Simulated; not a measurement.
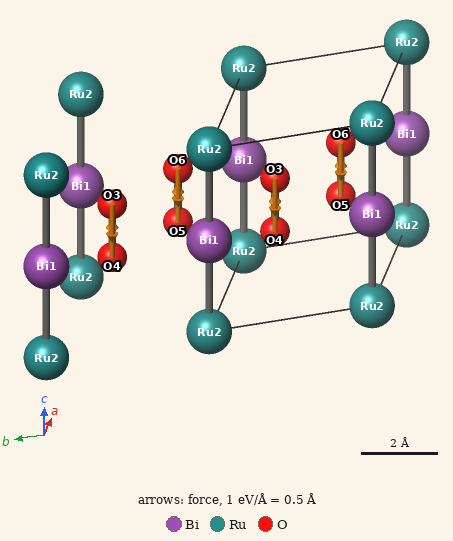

Starting geometry of solid BiRuO4 (a generated structure, set up in P6/mmm) (coarse preliminary run) with the computed forces as orange arrows. Style: ball-and-stick. Shown: the cell of the calculation, repeated 1 × 2 × 1 with one cell outlined, from a free direction.

All numbers below come from DFT PBE, scalar-relativistic, plane waves, PAW. Set-up: plane-wave cutoff 420 eV; k-point mesh 6 × 6 × 4; occupations gaussian; smearing width 0.1 eV; collinear spin; cell and atoms relaxed; force threshold 0.04 eV/Å; at most 70 steps.

> What follows when this structure is relaxed?

It isn't relaxed: the largest force vector, on O atoms, is 2.33 eV/Å. The atoms end up moving mostly along the starting forces (cosine between the two patterns 1.00). The largest moves relative to the cell, 0.051 Å, are those of O3, O4, O5 and O6. O5 goes along +c. Bi and Ru stay in place. Cell: a = b 4.525 → 4.570 Å (+1.0 %), c 5.484 → 5.201 Å (−5.2 %). Volume −3.3 %. Some distances before and after: O3–O4 1.593 → 1.409 Å, Bi1–Ru2 2.742 → 2.600 Å. The space group stays P6/mmm (No. 191). The energy falls by 0.628 eV per cell of the calculation in 5 accepted moves (6 points after the start). Largest force component: 2.3 eV/Å at the start, 0.0018 eV/Å at the end. Pressure: −8.42 GPa at the start and −0.06 GPa at the end. The SCF was repeated once at an unchanged geometry on a basis and grid sized afresh for the cell, which shifted the energy by 1.5 meV per cell of the calculation at most.

Time and hardware: the PBE cell relaxation behind this (6 atoms in its input) took 42 s of wall time on one thread of Intel Xeon Platinum 8488C (Sapphire Rapids), with a peak memory of 0.51 GiB. Command: `dft run input.yaml --threads 1 --pin off --max-ram 2560MiB --backend cpu --events-out ev --progress --plain --runs-dir out`. The host was shared with other jobs. The program was a development build.
